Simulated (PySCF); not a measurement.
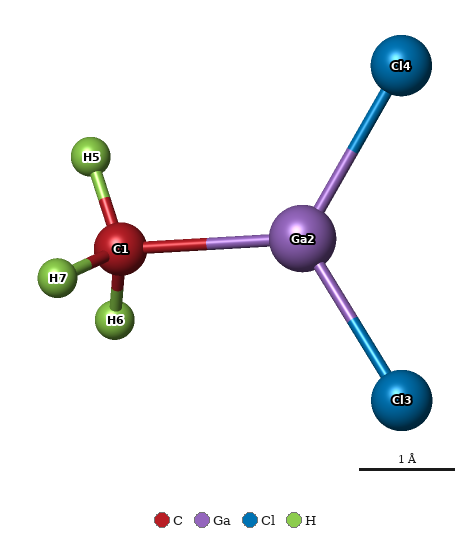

*The input geometry (ball-and-stick view, seen at a tilt; atoms are numbered from 1 in the order of the input). Sticks mark near contacts.*

# CH3Cl2Ga (charge +1): single-point calculation

The run: single-point calculation of CH3Cl2Ga, charge +1, multiplicity 2. Method and program: MP2/aug-cc-pVDZ, UHF (PySCF 2.14.0).

The geometry is that of the parent species in another charge or spin state. The geometry comes from this level: GFN2-xTB.

Output:
```
WARN: HOMO -0.325353187024433 >= LUMO -0.325353187024433

converged SCF energy = -2881.60096908211  <S^2> = 0.7715463  2S+1 = 2.0214315
E(UMP2) = -2882.09901955483  E_corr = -0.49805047271139
E(SCS-UMP2) = -2882.08652259519  E_corr = -0.485553513080418
E = -2882.0990195548 Eh
```

The run was set up as follows.

Input (run.py):
```python
from pyscf import gto, scf, mp

mol = gto.M(
    atom='''
C     -0.400716     1.897776    -0.229980
Ga     0.375016    -1.850949     0.220059
Cl     3.492649    -3.097677     2.329598
Cl    -1.885720    -4.679680    -1.400268
H     -2.202684     2.129003    -1.202565
H     -0.477590     2.814388     1.616245
H      1.099046     2.787119    -1.333051
''',
    unit='bohr',
    verbose=3,
    basis='aug-cc-pvdz',
    charge=1,
    spin=1,
    max_memory=1860,
)

mf = scf.UHF(mol)
mf.conv_tol = 1e-06
mf.kernel()

pt = mp.MP2(mf, frozen=20).run()
etot = pt.e_tot
print('E = %.10f Eh' % etot)
```

Run as:
```bash
OMP_NUM_THREADS=1 python run.py
```

Key numbers:

```csv
quantity,value
outcome,converged
total energy,−2882.099020 hartree
SCF energy,−2881.600969 hartree
correlation energy,−0.498050 hartree
basis functions,140
⟨S²⟩,0.772
hardware,"1 thread of Arm Neoverse V1, 24 GiB of memory available, shared host"
wall time,16 s
peak memory,0.67 GiB
```

Notes:

Also noted for this run: dipole of an ion depends on the origin.
